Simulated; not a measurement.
Run report: C9H12MoO3, molecular dynamics (part 2 of 2)

Continued. System: C9H12MoO3 (fac-Mo(C2H4)3(CO)3). Method: RKS revPBE-d3bj/def2-SVP. The geometry comes from this level: PBE-D4/def2-SVP.

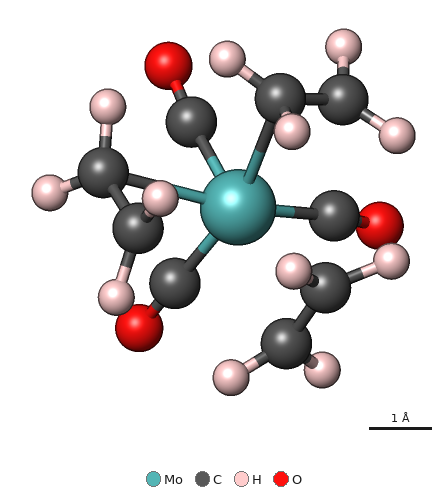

Fig. 1: The geometry at step 8 of the log (ball-and-stick view, seen on its broad side).

## Trajectory as extended XYZ, continued
```
25
Properties=species:S:1:pos:R:3:forces:R:3 step=3 time_fs=3.0 energy=-17513.86131 temperature=349.5
Mo   -0.3008   -0.3001   -0.2948    0.6383  -0.1050   0.1589
C     0.2668   -0.4282    2.0725   -0.6395   2.8262  -0.1534
C    -1.1161   -0.5003    2.0178   -0.1350  -0.3372   0.1252
H     0.9170   -1.2472    2.1679    0.9105  -1.6635   0.2588
H     0.7229    0.5757    2.2690   -0.1394  -0.6092  -0.0423
H    -1.7712    0.3666    2.1912    0.1640   0.0211   0.0733
H    -1.6074   -1.4745    2.1109   -0.1914  -0.1739  -0.0513
C    -0.2874   -0.4346   -2.2624    0.4305  -0.2202  -2.5840
O    -0.2388   -0.5433   -3.4548   -0.2453   0.2006   2.4530
C     2.0442    0.2802   -0.4144    0.3276   1.3217   0.5615
C     2.0463   -1.1157   -0.4727   -0.0270   1.1386   0.5119
H     2.1280    0.9597   -1.3217    0.0674  -0.8947   0.7294
H     2.2977    0.7983    0.5713   -0.3417  -0.5250  -1.0254
H     2.2124   -1.6634    0.4677    0.1851  -0.2402  -0.3181
H     2.2080   -1.5774   -1.4365   -0.0897  -0.6760  -0.4472
C    -2.2515   -0.2814   -0.4333   -0.8250  -0.2051   0.0250
O    -3.4174   -0.3242   -0.5554    0.1926   0.0857  -0.0045
C    -0.4389    2.0646    0.2722    2.0902  -0.6539  -2.9394
C    -0.5129    1.9962   -1.1280    0.2039   0.2431  -1.0935
H    -1.3433    2.1616    0.7534   -2.2105   0.5080   1.8285
H     0.5274    2.3680    0.6454    0.3733   0.0669   0.8836
H     0.3828    2.1136   -1.8221   -0.8434   0.1547   0.9001
H    -1.4878    2.1564   -1.6550    0.4187  -0.3411   0.2652
C    -0.3557   -2.3063   -0.2449   -0.1964   2.7562  -0.1205
O    -0.4949   -3.4405   -0.2774   -0.1179  -2.6778   0.0053
25
Properties=species:S:1:pos:R:3:forces:R:3 step=4 time_fs=4.0 energy=-17513.85658 temperature=329.5
Mo   -0.3037   -0.2996   -0.2942    0.8664  -0.0846   0.1739
C     0.2653   -0.4291    2.0818   -0.1163   2.0874  -0.1840
C    -1.1152   -0.5046    2.0170   -0.1734  -0.4606   0.1543
H     0.9425   -1.2559    2.1721    0.3108  -0.9347   0.1995
H     0.7087    0.5783    2.2552   -0.0253  -0.4767   0.0387
H    -1.7790    0.3570    2.1830    0.1856   0.0298   0.0872
H    -1.5969   -1.4836    2.1103   -0.2256  -0.1651  -0.0534
C    -0.2983   -0.4368   -2.2621    0.5728  -0.2415  -2.7544
O    -0.2336   -0.5438   -3.4567   -0.3342   0.2122   2.6610
C     2.0445    0.2767   -0.4105    0.2328   1.1901   0.4696
C     2.0462   -1.1213   -0.4711    0.0083   1.3516   0.0999
H     2.1166    0.9765   -1.3037    0.1160  -0.9766   0.6834
H     2.2920    0.7766    0.5748   -0.2977  -0.3632  -0.8041
H     2.2014   -1.6515    0.4773    0.2496  -0.3842  -0.2946
H     2.2266   -1.5655   -1.4487   -0.1586  -0.6675  -0.1520
C    -2.2435   -0.2756   -0.4355   -1.2027  -0.2952   0.0163
O    -3.4111   -0.3244   -0.5613    0.3632   0.1257   0.0112
C    -0.4308    2.0714    0.2723    1.0026  -0.5179  -2.3655
C    -0.5151    1.9902   -1.1310   -0.0578   0.2486  -0.9738
H    -1.3731    2.1718    0.7587   -0.7259   0.4303   1.1207
H     0.5515    2.3903    0.6183    0.0397  -0.0370   0.8930
H     0.3659    2.0744   -1.8387   -0.6722   0.2784   0.8552
H    -1.4932    2.1791   -1.6485    0.4580  -0.4370   0.2776
C    -0.3452   -2.3086   -0.2393   -0.3233   2.8227  -0.1719
O    -0.5007   -3.4397   -0.2809   -0.0929  -2.7351   0.0121
25
Properties=species:S:1:pos:R:3:forces:R:3 step=6 time_fs=6.0 energy=-17513.70882 temperature=287.5
Mo   -0.3093   -0.2981   -0.2936    1.2225  -0.0589   0.1706
C     0.2613   -0.4274    2.0997    0.8623   0.0781  -0.3028
C    -1.1149   -0.5155    2.0156   -0.3220  -0.8101   0.2082
H     0.9856   -1.2950    2.1800   -0.9488   0.6354   0.0973
H     0.6863    0.5721    2.2276    0.2997   0.0901   0.2342
H    -1.7961    0.3340    2.1701    0.2027   0.0647   0.1046
H    -1.5835   -1.5089    2.1059   -0.1547   0.0570  -0.0610
C    -0.3210   -0.4419   -2.2677    0.8340  -0.2124  -2.2678
O    -0.2245   -0.5450   -3.4556   -0.4748   0.1654   2.2916
C     2.0481    0.2700   -0.3991   -0.1538   0.3125   0.0095
C     2.0442   -1.1260   -0.4681    0.2129   1.2142  -0.8916
H     2.1040    0.9856   -1.2500    0.2027  -0.6385   0.0719
H     2.2675    0.7186    0.5683   -0.0193   0.3010   0.3694
H     2.1944   -1.6393    0.4840    0.2964  -0.5705  -0.1875
H     2.2539   -1.5628   -1.4703   -0.3479  -0.4271   0.5951
C    -2.2310   -0.2647   -0.4398   -1.6820  -0.4460   0.0166
O    -3.3995   -0.3238   -0.5733    0.4697   0.1922   0.0259
C    -0.4143    2.0847    0.2691   -0.9573  -0.2641  -1.2490
C    -0.5181    1.9779   -1.1386   -0.6723   0.2071   0.0719
H    -1.4346    2.2034    0.7984    1.8185   0.2200  -0.2273
H     0.5872    2.4244    0.5877   -0.3967  -0.2008   0.8583
H     0.3109    2.0029   -1.8559    0.3213   0.4861   0.2549
H    -1.4831    2.2166   -1.6262   -0.0288  -0.4982   0.0438
C    -0.3269   -2.3075   -0.2304   -0.7660   1.4614  -0.3319
O    -0.5129   -3.4460   -0.2876    0.1817  -1.3589   0.0950
25
Properties=species:S:1:pos:R:3:forces:R:3 step=8 time_fs=8.0 energy=-17513.47989 temperature=236.4
Mo   -0.3156   -0.2966   -0.2919    1.5741  -0.1228   0.1162
C     0.2614   -0.4232    2.1132    0.8967  -0.8090  -0.4510
C    -1.1171   -0.5282    2.0152    0.0601  -1.4935   0.1681
H     1.0042   -1.3137    2.1848   -1.3711   1.2398   0.0826
H     0.6738    0.5745    2.2116    0.4541   0.3789   0.3445
H    -1.8071    0.2960    2.1632   -0.1049   0.4855   0.1768
H    -1.5730   -1.5392    2.0979   -0.0177   0.3541  -0.0589
C    -0.3410   -0.4488   -2.2794    0.9255  -0.0540  -0.5405
O    -0.2160   -0.5444   -3.4462   -0.4605   0.0078   0.7159
C     2.0526    0.2631   -0.3875   -0.4151  -0.6116   0.3444
C     2.0408   -1.1255   -0.4698    0.4546   0.7087  -1.2667
H     2.1003    0.9659   -1.1980    0.2694   0.2536  -0.9742
H     2.2369    0.6824    0.5777    0.1505   0.6215   1.0246
H     2.2010   -1.6418    0.4799    0.2440  -0.5824  -0.2026
H     2.2651   -1.5763   -1.4818   -0.4684  -0.1573   1.0059
C    -2.2214   -0.2567   -0.4422   -1.9293  -0.5497   0.0397
O    -3.3884   -0.3222   -0.5839    0.3612   0.2321   0.0190
C    -0.4028    2.0994    0.2613   -1.4321  -0.2844  -0.7606
C    -0.5237    1.9655   -1.1423   -0.9638   0.1897   1.0197
H    -1.4300    2.2301    0.8294    2.2269   0.1423  -0.6639
H     0.5893    2.4483    0.5892   -0.2391  -0.2332   0.7907
H     0.2567    1.9535   -1.8694    1.2733   0.5521  -0.4026
H    -1.4697    2.2378   -1.6011   -0.7470  -0.4311  -0.2542
C    -0.3093   -2.3057   -0.2255   -1.3592  -0.3898  -0.4874
O    -0.5265   -3.4583   -0.2915    0.6178   0.5528   0.2143
25
Properties=species:S:1:pos:R:3:forces:R:3 step=9 time_fs=9.0 energy=-17513.50742 temperature=260.9
Mo   -0.3188   -0.2961   -0.2905    1.7369  -0.1681   0.0790
C     0.2638   -0.4224    2.1188    0.4796  -0.4456  -0.5422
C    -1.1195   -0.5360    2.0145    0.3951  -1.4882   0.1594
H     0.9958   -1.3037    2.1827   -1.1259   1.0037   0.1175
H     0.6713    0.5832    2.2108    0.3830   0.2076   0.3533
H    -1.8116    0.2818    2.1652   -0.1900   0.5689   0.1898
H    -1.5659   -1.5501    2.0955   -0.0391   0.3297  -0.0520
C    -0.3492   -0.4537   -2.2871    0.8799   0.0674   0.7367
O    -0.2114   -0.5450   -3.4398   -0.3710  -0.1020  -0.4754
C     2.0546    0.2594   -0.3808   -0.4291  -0.7173   0.9022
C     2.0394   -1.1239   -0.4733    0.5194   0.4873  -1.0793
H     2.1003    0.9556   -1.1791    0.2913   0.6488  -1.3705
H     2.2190    0.6760    0.5963    0.1391   0.5074   0.7724
H     2.2057   -1.6468    0.4713    0.2042  -0.5726  -0.1629
H     2.2679   -1.5867   -1.4746   -0.4640  -0.1010   0.8596
C    -2.2184   -0.2532   -0.4433   -1.7883  -0.5730   0.0887
O    -3.3821   -0.3206   -0.5882    0.0609   0.2325  -0.0182
C    -0.3984    2.1065    0.2570   -1.1661  -0.3452  -0.6636
C    -0.5268    1.9592   -1.1423   -0.7371   0.2210   0.9968
H    -1.3992    2.2398    0.8359    1.8285   0.1494  -0.5962
H     0.5833    2.4565    0.6047   -0.1005  -0.2455   0.6859
H     0.2452    1.9426   -1.8807    1.2413   0.5555  -0.3510
H    -1.4696    2.2440   -1.5871   -0.9420  -0.4091  -0.3493
C    -0.3024   -2.3040   -0.2238   -1.6452  -1.2452  -0.5518
O    -0.5323   -3.4647   -0.2929    0.8388   1.4334   0.2711
25
Properties=species:S:1:pos:R:3:forces:R:3 step=10 time_fs=10.0 energy=-17513.59614 temperature=303.0
Mo   -0.3220   -0.2958   -0.2892    1.9016  -0.2125   0.0594
C     0.2664   -0.4217    2.1243   -0.2603   0.4227  -0.6470
C    -1.1225   -0.5453    2.0129    0.6517  -1.1749   0.1928
H     0.9737   -1.2823    2.1787   -0.5138   0.3513   0.1745
H     0.6703    0.5957    2.2163    0.2435  -0.1114   0.3383
H    -1.8161    0.2723    2.1722   -0.1615   0.5060   0.1659
H    -1.5644   -1.5566    2.0964   -0.0702   0.2033  -0.0553
C    -0.3565   -0.4592   -2.2947    0.7827   0.1994   2.1141
O    -0.2070   -0.5452   -3.4333   -0.2349  -0.2159  -1.7812
C     2.0565    0.2553   -0.3741   -0.3761  -0.3236   1.2313
C     2.0385   -1.1218   -0.4779    0.5457   0.2093  -0.5545
H     2.1009    0.9533   -1.1726    0.2892   0.6580  -1.2942
H     2.2070    0.6724    0.6202    0.0972   0.3054   0.2787
H     2.2089   -1.6584    0.4622    0.1468  -0.4629  -0.2102
H     2.2678   -1.5998   -1.4578   -0.4123  -0.1200   0.4650
C    -2.2158   -0.2493   -0.4448   -1.4794  -0.5894   0.1688
O    -3.3746   -0.3188   -0.5919   -0.4070   0.2245  -0.0819
C    -0.3956    2.1130    0.2517   -0.3765  -0.4048  -0.6480
C    -0.5298    1.9525   -1.1411   -0.3583   0.3113   0.4997
H    -1.3494    2.2515    0.8386    0.9475   0.1861  -0.2865
H     0.5758    2.4599    0.6291   -0.0085  -0.2827   0.4967
H     0.2479    1.9410   -1.8950    0.8052   0.5504   0.0220
H    -1.4773    2.2481   -1.5727   -0.8841  -0.4381  -0.3668
C    -0.2964   -2.3022   -0.2228   -1.9160  -2.0044  -0.6019
O    -0.5375   -3.4708   -0.2942    1.0478   2.2129   0.3203
25
Properties=species:S:1:pos:R:3:forces:R:3 step=12 time_fs=12.0 energy=-17513.45208 temperature=261.8
Mo   -0.3274   -0.2956   -0.2860    2.1371  -0.3467   0.0372
C     0.2699   -0.4207    2.1350   -2.1009   2.7328  -0.8058
C    -1.1278   -0.5676    2.0079    0.8067   0.0450   0.3446
H     0.9222   -1.2380    2.1736    1.2250  -1.5948   0.2753
H     0.6720    0.6198    2.2453   -0.0708  -0.7936   0.2609
H    -1.8213    0.2686    2.1924    0.1469  -0.0031   0.0256
H    -1.5720   -1.5652    2.0925   -0.1431  -0.1595  -0.0430
C    -0.3704   -0.4705   -2.3044    0.6068   0.4072   4.0313
O    -0.1998   -0.5442   -3.4243    0.0103  -0.3611  -3.5975
C     2.0577    0.2440   -0.3593   -0.0922   1.6657   0.9339
C     2.0398   -1.1154   -0.4875    0.5073  -0.6720   0.7309
H     2.1189    0.9635   -1.1932    0.1808  -0.2394  -0.0498
H     2.2031    0.6751    0.6700   -0.0169  -0.1699  -0.8400
H     2.2141   -1.6931    0.4431    0.0108  -0.0903  -0.4125
H     2.2543   -1.6300   -1.4218   -0.2469  -0.2122  -0.4560
C    -2.2125   -0.2449   -0.4456   -0.8237  -0.5768   0.3201
O    -3.3620   -0.3153   -0.5978   -1.3171   0.1922  -0.2060
C    -0.3918    2.1266    0.2397    2.3693  -0.6312  -1.0217
C    -0.5358    1.9398   -1.1359    0.1745   0.6359  -0.8197
H    -1.2346    2.2860    0.8371   -1.8483   0.4317   1.0967
H     0.5613    2.4569    0.6948    0.0202  -0.4090  -0.0868
H     0.2696    1.9589   -1.9169   -0.2319   0.4529   0.8268
H    -1.5063    2.2529   -1.5421   -0.3550  -0.5837  -0.2872
C    -0.2892   -2.3040   -0.2237   -2.1723  -2.4069  -0.5923
O    -0.5440   -3.4768   -0.2955    1.2234   2.6866   0.3350
```

## Results in brief

```tsv
quantity	value
outcome	finished
mean temperature over the second half	272 K
trajectory	12 steps, 12 fs
ensemble	nvt_langevin
temperature in the input	500 K
time step	1 fs
potential energy (last step)	−17513.4522 eV
mean-field energy (last step)	−17511.2259 eV
dispersion energy (last step)	−2.2263 eV
SCF solution under orbital rotations (last step)	stable
largest force (length of the vector) (last step)	4.097 eV/Å
dipole moment (last step)	3.50 D
hardware	4 threads of Intel Xeon @ 2.50GHz, 180 GiB of memory available, shared host
wall time	3.9 min (CPU time 12 min)
peak memory	0.78 GiB
```

So short a trajectory is not equilibrated. The logged temperature at the start can lie below the typed one, since it is counted over all degrees of freedom. The mean temperature stays far from the 500 K of the thermostat over the second half: the run isn't equilibrated.
